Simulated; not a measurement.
# Zone-centre vibrations of Y₂CF₂

A single layer of Y₂CF₂ with a hexagonal cell, 5.0 Å from its lowest to its highest nuclei, a = 3.534 Å in the plane. The modes were computed with PBEsol by linear response (a plane-wave cutoff of 420 eV and 12 × 12 × 1 k-points). Each line is drawn with a width of 6 cm⁻¹, chosen for the plot; the lines are those of transverse modes.

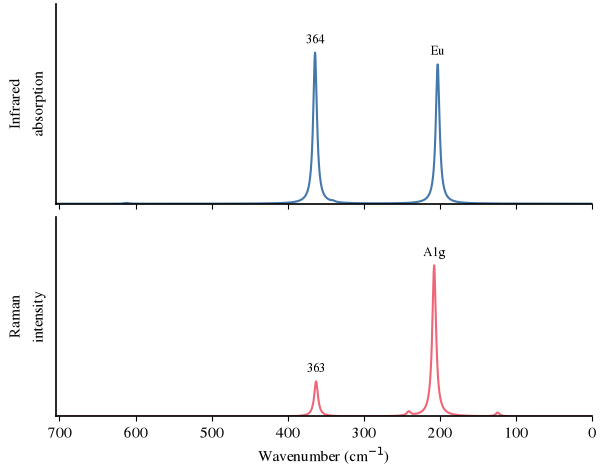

Of the 15 modes at the zone centre three are acoustic. The other 12 lie at eight frequencies. The strongest infrared line is the one at 363.9 cm⁻¹. The strongest Raman line is the A1g one at 207.3 cm⁻¹. No mode appears in both spectra, as must be in a crystal with inversion symmetry.

| frequency (cm⁻¹) | modes | infrared (strongest = 100) | Raman (strongest = 100) |
| --- | --- | --- | --- |
| 123.8 | 2 | 0 | 2.5 |
| 202.7 | 2 | 92 | 0 |
| 207.3 | 1 | 0 | 100 |
| 240.7 | 2 | 0 | 2.7 |
| 340.2 | 1 | 0.7 | 0 |
| 362.6 | 1 | 0 | 23 |
| 363.9 | 2 | 100 | 0 |
| 611.4 | 1 | 0.6 | 0 |

Cost of the run (DFPT phonons and Raman tensors, PBEsol, Y2CF2, 5 atoms, k-mesh 12×12×1, cutoff 420 eV): 10 min of wall time on 8 threads of Arm Neoverse V2, shared host.
